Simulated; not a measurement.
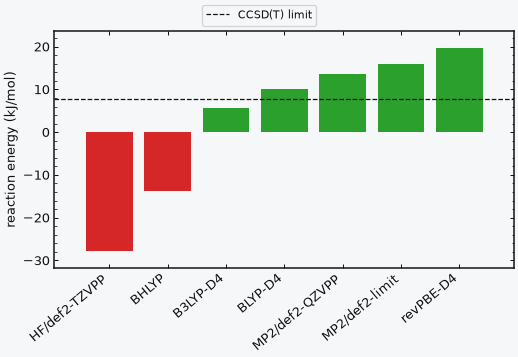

Electronic reaction energy of C₂H₉AsSi (C[As](C)[SiH3]) + H₂ ([H][H]) → C₂H₇As (C[AsH]C) + SiH₄ ([SiH4]) (SMILES in brackets) at several levels (functionals in def2-TZVPP unless a basis is named), isolated molecules at PBE0-D4 triple-zeta geometries, minima by their frequencies, no zero-point or thermal terms. The line is frozen-core CCSD(T) at the basis limit (MP2 extrapolated from triple and quadruple zeta, plus CCSD(T) less MP2 in a smaller set). No dispersion term is added to BHLYP. The distance of MP2/def2-QZVPP to the limit includes basis error. The limit lies 5.4 kJ/mol from CCSD(T)/def2-TZVPP, so the line itself is uncertain by a part of that.

> What do zero-point energy and temperature add?

Zero-point change 10.2 kJ/mol; at 298.15 K and 1 bar the CCSD(T) limit plus thermal terms gives an enthalpy of reaction of 12.8 and a free energy of 8.3 kJ/mol (harmonic PBE0-D4 modes, ideal gas).

> Give the values.

| level | kJ/mol | less CCSD(T) limit |
| --- | --- | --- |
| HF/def2-TZVPP | −27.9 | −35.8 |
| BHLYP | −13.8 | −21.6 |
| B3LYP-D4 | 5.6 | −2.2 |
| BLYP-D4 | 10.2 | 2.3 |
| MP2/def2-QZVPP | 13.5 | 5.7 |
| MP2/def2-limit | 16.1 | 8.2 |
| revPBE-D4 | 19.8 | 11.9 |
| CCSD(T) limit | 7.9 | 0.0 |

Caveats: no scalar relativity up to krypton; outer-core shells are correlated without core-valence functions, which makes the correlated values less sure.
